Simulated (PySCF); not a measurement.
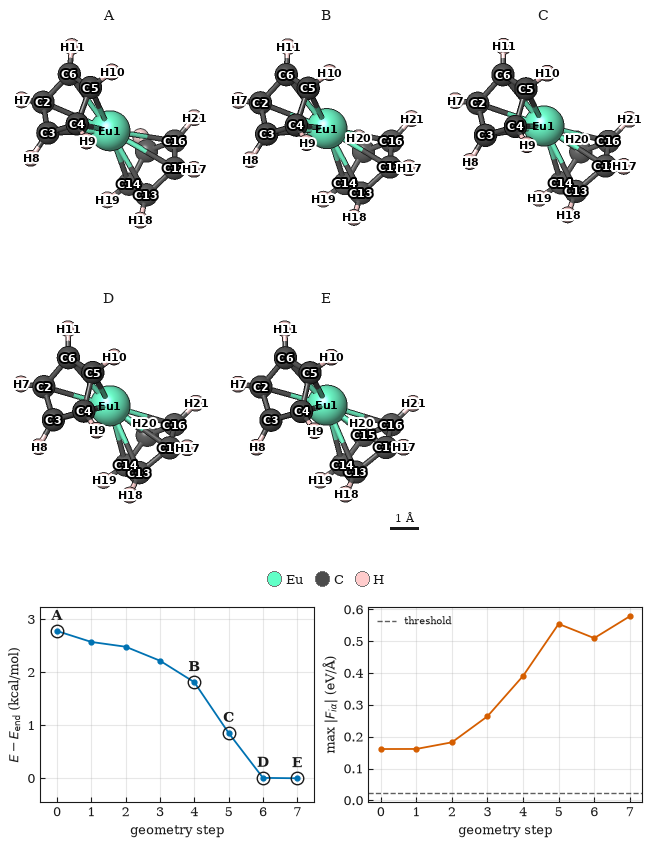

Frames of a relaxation of C₁₀H₁₀Eu (charge +1), marked on the history of the run. The picture is a ball-and-stick view, seen from a free direction.

The start is a saddle point found before, displaced along its imaginary mode.

All numbers below come from RKS PBE0, Eu lcecp-1-SVP with ECP52, C def2-SVP, H def2-SVP; non-relativistic Hamiltonian with scalar-relativistic core potentials; density fitting (PySCF).

The input:
```
mol = gto.M(atom='''
Eu     0.09603     0.05865    -0.00000
C     -0.11250     1.13851     2.43772
C     -1.26073     0.30437     2.30321
C     -0.82216    -1.04547     2.27190
C      0.59710    -1.04541     2.38706
C      1.03560     0.30433     2.48954
H     -0.11734     2.22667     2.54755
H     -2.30241     0.63831     2.29549
H     -1.46768    -1.93024     2.23683
H      1.23341    -1.93081     2.45263
H      2.06881     0.63866     2.64466
C     -0.11251    -1.27602    -2.31805
C     -1.26076    -0.44180    -2.26623
C     -0.82212     0.90799    -2.36871
C      0.59706     0.90792    -2.48387
C      1.03562    -0.44176    -2.45256
H     -0.11734    -2.36928    -2.32332
H     -2.30220    -0.78157    -2.22620
H     -1.46802     1.78739    -2.41824
H      1.23376     1.78796    -2.63404
H      2.06860    -0.78192    -2.57537''',
    basis={'Eu': 'lcecp-1-SVP', 'C': 'def2-SVP', 'H': 'def2-SVP'},
    ecp={'Eu': 'lcecp-1-SVP'},
    charge=1, spin=0)
mf = dft.RKS(mol, xc='PBE0')
mf.grids.atom_grid = (50, 194)  # f atoms: at least (60, 302), unpruned
mf = mf.density_fit()  # Eu AutoAux, C def2-universal-JKFIT, H def2-universal-JKFIT
mf.conv_tol = 1e-08; mf.max_cycle = 55
mf.kernel(dm0)
# quasi-Newton relaxation in Cartesian coordinates to a largest gradient under 0.00045 Eh/bohr, steps kept in the point group
```

Command:
```bash
OMP_NUM_THREADS=4 python run.py
```

> Describe the path.

The run was cut off at its time limit before the relaxation converged, so the last structure is only a point on the way. Over 7 geometry steps the energy falls by 2.78 kcal/mol. Largest force component: 0.16 eV/Å at the start, 0.58 eV/Å at the end. H18 moves most after the best rigid fit: 0.61 Å. By element the largest moves are H 0.61 Å, C 0.40 Å, Eu 0.40 Å. Some distances before and after: Eu1–C13 2.688 → 2.605 Å, Eu1–C15 2.672 → 2.589 Å, Eu1–C4 2.688 → 2.609 Å, Eu1–C14 2.679 → 2.604 Å. Cost: 16 min on 4 threads of Arm Neoverse V1, with other jobs on the host, peak memory 5.7 GiB. From step 0 to 4: H18 moves most (0.17 Å), energy −0.97 kcal/mol. From step 4 to 5: H18 moves most (0.18 Å), energy −0.96 kcal/mol. From step 5 to 6: H18 moves most (0.21 Å), energy −0.85 kcal/mol. From step 6 to 7: H18 moves most (0.06 Å), energy −0.01 kcal/mol.

```
step  E − E(0), kcal/mol  largest force component, eV/Å
   0                0.00                         0.1613
   1               -0.21                         0.1616
   2               -0.30                         0.1824
   3               -0.56                         0.2642
   4               -0.97                         0.3911
   5               -1.92                         0.5546
   6               -2.77                         0.5099
   7               -2.78                         0.5786
```
